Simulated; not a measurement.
Run report: ZrS$_{2}$, Wannier-function calculation

The run: Wannier-function calculation of ZrS$_{2}$ (slab, 3 atoms in the cell). Method and program: DFT, PBE, plane waves, PAW, no spin polarisation.

Some settings of this run were made unusual or wrong on purpose. The geometry comes from this level: r2SCAN. Figures and captions count atoms from 1; the log counts them from 0 in places.

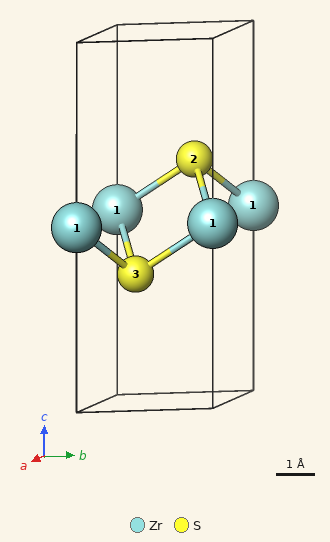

Figure 1. The structure as given in the input (ball-and-stick view of the cell of the calculation, with the vacuum cut short, seen slightly off an axis; atoms are numbered from 1 in the order of the input). Near neighbours in the crystal (not all of them lie inside the picture): Zr has 6 S at 2.57 Å; S has 3 Zr at 2.57 Å.

## The input
```yaml
crystal:
  lattice:
    - [3.692733967, 0.0, 0.0]
    - [-1.8463669835, 3.1980014248, 0.0]
    - [0.0, 0.0, 30.4369424968]
  atoms:
    - { symbol: Zr, position: [0.0, 0.0, 0.295693301] }
    - { symbol: S, position: [0.3333333333, 0.6666666667, 0.3428434637] }
    - { symbol: S, position: [0.6666666667, 0.3333333333, 0.2485431383] }
  periodic: [true, true, false]
kpoints:
  mp_grid: { grid: [6, 6, 1] }
  band_path:
    path:
      - [0, 0, 0]
      - [0.5, 0, 0]
      - [0.3333333333333, 0.3333333333333, 0]
      - [0, 0, 0]
    npoints: 10
hamiltonian:
  xc: pbe
scf:
  occupations: { method: fixed }
  n_extra_bands: 6
output:
  forces: false
  stress: false
  eigenvalues: true
  wannier:
    kmesh: [1, 1, 1]
    projections: [{ species: Zr, l: d, shell: 4 }]
    minimise: true
    write_hr: true
    conv_tol: 1.0e-08
    max_iter: 1000
```

## File wannier.win
```
! dft wannier90 interface
! projections by site (counted from 0) and shell: 0 4D
! states of the run's bands (counted from 1): 13-17
! their least projectability: 0.2996
num_bands = 5
num_wann  = 5
num_iter  = 2000
conv_tol = 1e-8
conv_window = 5
guiding_centres = true
write_hr = true

begin unit_cell_cart
Ang
        3.692733966977087                      0.0                      0.0
      -1.8463669834885434        3.198001424819844                      0.0
                      0.0                      0.0            30.4369424968
end unit_cell_cart

begin atoms_frac
Zr                       0.0                      0.0              0.295693301
S         0.3333333333333333       0.6666666666666666             0.3428434637
S         0.6666666666666666       0.3333333333333333             0.2485431383
end atoms_frac

mp_grid = 1 1 1
```

Command:
```bash
dft run input.yaml --threads 4 --pin off --max-ram 5529MiB --backend cpu --events-out ev --progress --plain --runs-dir out
```

## What the program printed
```
scf.n_extra_bands = 6 over 12 filled bands (N_el = 24.0): the run solves 18 bands
Engine: dft, aarch64-unknown-linux-gnu
Pseudopotentials: kind: paw
Pseudopotential: Zr, paw, valence charge 12, recommended cutoff 420 eV (normal), Zr.paw
Pseudopotential: S, paw, valence charge 6, recommended cutoff 420 eV (normal), S.paw
Functional definition: PBE
  parameter kappa = 0.804
  parameter beta = 0.06672455060314922
  exchange = pbe_x(kappa = kappa, mu = beta*pi^2/3)
  correlation = pbe_c(beta = beta)
Crystal: 3 atoms, lattice volume = 359.441 Å³
Basis set: ecut = 420 eV, 7061 PW (Γ)
Bands: 18, of which v1, the nominal top of the filled ones, is band 12 counted from 1 (11 counted from 0)
Symmetry: 12 space group operations
Space group: P-3m1 (ITA 164), of the structure as read, at distance tolerance 7.1e-5 Å
k-points: 7 of 36
Non-local potential: Zr, projectors of the file, l = 0: 3, l = 1: 2, l = 2: 2, l = 3: 2
Non-local potential: S, projectors of the file, l = 0: 2, l = 1: 2, l = 2: 2
PAW form: soft (Blöchl's): semilocal exchange-correlation on the pseudo side does not see the compensation charge
PAW one-centre angular grid: Zr, 590 points (default); XC on 64 Gauss nodes
PAW one-centre angular grid: S, 110 points (default); XC on 64 Gauss nodes
Initial density: superposition of atomic densities (neutral atoms: chi_scale 0, normalization atom), corrected by the library's trained network
Initial wavefunctions: pseudopotential atomic-orbital guess
Functional: x = pbe(κ = 0.804, μ = 0.2195149727645171), c = pbe(β = 0.06672455060314922)
SCF iter   1: F=—  HF=-5992.634875 eV  |F-HF|=—  |Δ(HF+E_count)|=         —  Δρ=6.44e-4  dr2=1.99e-3  ethr=1.77e-3  ⟨swp⟩=7.1  Hψ=759  notcnv=0  defer=26
preconditioner: auto → none  [insulator: Δε(μ)=1.234 eV  Ē_g=8.735 eV  n_scr=16 (ndim 8)  ℏωp=7.8 eV  f_vac=0.778  ε∞_Penn≈1.8]
SCF iter   2: F=—  HF=-5992.634733 eV  |F-HF|=—  |Δ(HF+E_count)|=   1.42e-4  Δρ=3.15e-4  dr2=4.82e-4  ethr=8.28e-6  ⟨swp⟩=4.3  Hψ=366  notcnv=0  defer=27
SCF iter   3: F=—  HF=-5992.635210 eV  |F-HF|=—  |Δ(HF+E_count)|=   4.77e-4  Δρ=2.00e-4  dr2=3.87e-4  ethr=2.01e-6  ⟨swp⟩=3.0  Hψ=217  notcnv=0  defer=27
SCF iter   4: F=—  HF=-5992.635375 eV  |F-HF|=—  |Δ(HF+E_count)|=   1.65e-4  Δρ=9.45e-5  dr2=5.45e-5  ethr=1.61e-6  ⟨swp⟩=2.6  Hψ=191  notcnv=0  defer=27
SCF iter   5: F=—  HF=-5992.635614 eV  |F-HF|=—  |Δ(HF+E_count)|=   2.39e-4  Δρ=2.47e-5  dr2=2.11e-6  ethr=2.27e-7  ⟨swp⟩=3.1  Hψ=204  notcnv=0  defer=27
SCF iter   6: F=-5992.635640 eV  HF=-5992.635640 eV  |F-HF|=7.73e-8  |Δ(HF+E_count)|=   2.58e-5  Δρ=4.55e-6  dr2=5.86e-8  ethr=4.17e-10  ⟨swp⟩=16.6  Hψ=1046  notcnv=0
SCF 1 converged in 6 iterations: F = -5992.635640 eV  dr2 = 5.86e-8
  greatest PAW one-centre occupation: 0.995 electrons in one spin orbital (limit 2), on the Zr atom at site 0 (counted from 0), in its partial waves of l = 0
NSCF: frozen V_eff on 31 k-points
NSCF: frozen V_eff on 1 k-points
NSCF: frozen V_eff on 1 k-points
SCF converged after 6 iterations
Free energy (F): -5992.635640 eV
Harris-Foulkes:  -5992.635640 eV  (|F-HF|=7.73e-8)
Internal energy: -5992.635640 eV  (E = F + TS)
E sigma→0 (E₀):  -5992.635640 eV
Fermi energy:    -6.481268 eV
--- Per-component energies (eV) ---
  E_band       = -485.814921
  E_kinetic    = 545.912014
  E_local      = -28713.869249  (includes V_loc(G=0)·N_el)
  E_nonlocal   = 134.465626
  E_hartree    = 14001.642306
  E_xc         = -356.528177
  E_vxc        = -366.467910  (∫ρ·V_xc dr)
  E_paw        = -4153.778819  (= ΣΔE_a)
  E_vpaw       = -89.137496  (= ΣTr[D̂ρ^β])
  E_aug_tail   = 0.000027  (compensation charges beyond the density's cutoff)
  E_ewald      = 12549.520632
  E_smearing   = -0.000000  (= −TS)
  E_closure    = 0.000000  (closes the sum)
  Σ components = -5992.635640   (vs F -5992.635640, Δ=0.00e0)
--- Band table (eV; the first three rows and the last of 7) ---
  k-point 0: bands = ["-55.3570", "-33.4146", "-33.2662", "-33.2662", "-18.8193", "-17.6502", "-10.1041", "-9.1173", "-9.1173", "-7.2316", "-6.4813", "-6.4813", "-4.7907", "-4.7907", "-3.7938", "-1.1939", "-1.1939", "-0.9138"]
  k-point 1: bands = ["-55.3527", "-33.4013", "-33.3287", "-33.2797", "-18.5570", "-17.6953", "-9.7925", "-9.4763", "-8.9649", "-7.8334", "-7.0402", "-6.8320", "-4.7499", "-4.0703", "-3.4615", "-1.9636", "-1.3247", "-0.2292"]
  k-point 2: bands = ["-55.3441", "-33.4517", "-33.3735", "-33.3064", "-18.0638", "-17.7000", "-10.0336", "-9.3862", "-8.8140", "-8.7563", "-7.4364", "-7.1733", "-5.0744", "-3.3524", "-3.0228", "-1.3148", "-1.1278", "0.3935"]
  k-point 6: bands = ["-55.3376", "-33.4345", "-33.4345", "-33.3541", "-17.6767", "-17.6767", "-9.6379", "-9.6379", "-9.5129", "-8.2075", "-8.2075", "-7.9627", "-4.1233", "-3.2889", "-3.2889", "-1.1672", "-1.1672", "2.1896"]
Wannier search: line search 1 of at most 1000: gauge-dependent spread (as the search counts it) 0.0583447 Å², largest recent change 4.4e-3 Å² and fall left 2.8e-5 Å² against conv_tol 1.0e-8 Å², 0 stops escaped
```

## File wannier.spreads.toml
```
omega_i_ang2 = 8.998956253868368
omega_d_ang2 = 0.5681784990505581
omega_od_ang2 = 0.018708411531450732
omega_total_ang2 = 9.585843164450377
least_projectability = 0.29964149889808295
b_vectors_match_mmn = true
n_iter = 69
converged = true
rejected_fitted_steps = 7

[[wannier]]
r = [0.0000000003216104070975562, -0.0000000006791009780912316, 8.999999997054095]
spread = 1.0787247459563503

[[wannier]]
r = [0.000000000679888268059453, -0.000000000531832416229454, 8.999999999567903]
spread = 1.0796588474410385

[[wannier]]
r = [0.00000413995303792635, 0.000002381137649392859, 8.99999999819248]
spread = 2.208647725709426

[[wannier]]
r = [-0.00000000004713535372218122, -0.00000000007207938285888467, 8.999999998447432]
spread = 2.4419948678900596

[[wannier]]
r = [-0.000000002539789980838514, -1.0660004693788683, 8.999999998736993]
spread = 2.7768169774534925

[[curvature_check]]
after_line_search = 39
omega_tilde_before_ang2 = 0.586887426515343
krylov_steps = 16
lowest_ritz_value_ang2 = -1.876308729624556e-5
residual_ang2 = 5.040472545430016e-14
settled = true
first_negative_step = 9
curvature_along_ang2 = -1.876308729624556e-5
angle_rad = 0.059521246591285465
omega_tilde_after_ang2 = 0.5868873800730205
outcome = "escaped"

[[curvature_check]]
after_line_search = 69
omega_tilde_before_ang2 = 0.5868869105820088
krylov_steps = 15
lowest_ritz_value_ang2 = 2.8809320715150897e-5
residual_ang2 = 1.5040859565814145e-13
settled = true
outcome = "no-negative-curvature"
```

## Outcome

| quantity | value |
| --- | --- |
| outcome | converged |
| electrons treated | 24 |
| free energy | −5992.6356 eV |
| total spread of the Wannier functions | 9.586 Å² |
| Fermi energy | −6.481 eV |
| gap on the k-point mesh | 1.25 eV |
| hardware | 4 threads of Arm Neoverse V1, 24 GiB of memory available, shared host |
| wall time | 2.6 s (CPU time 9.3 s) |
| peak memory | 0.55 GiB |

Some settings of this run were drawn to be unusual or wrong. It converged; results that depend on the unusual settings are not reference values.
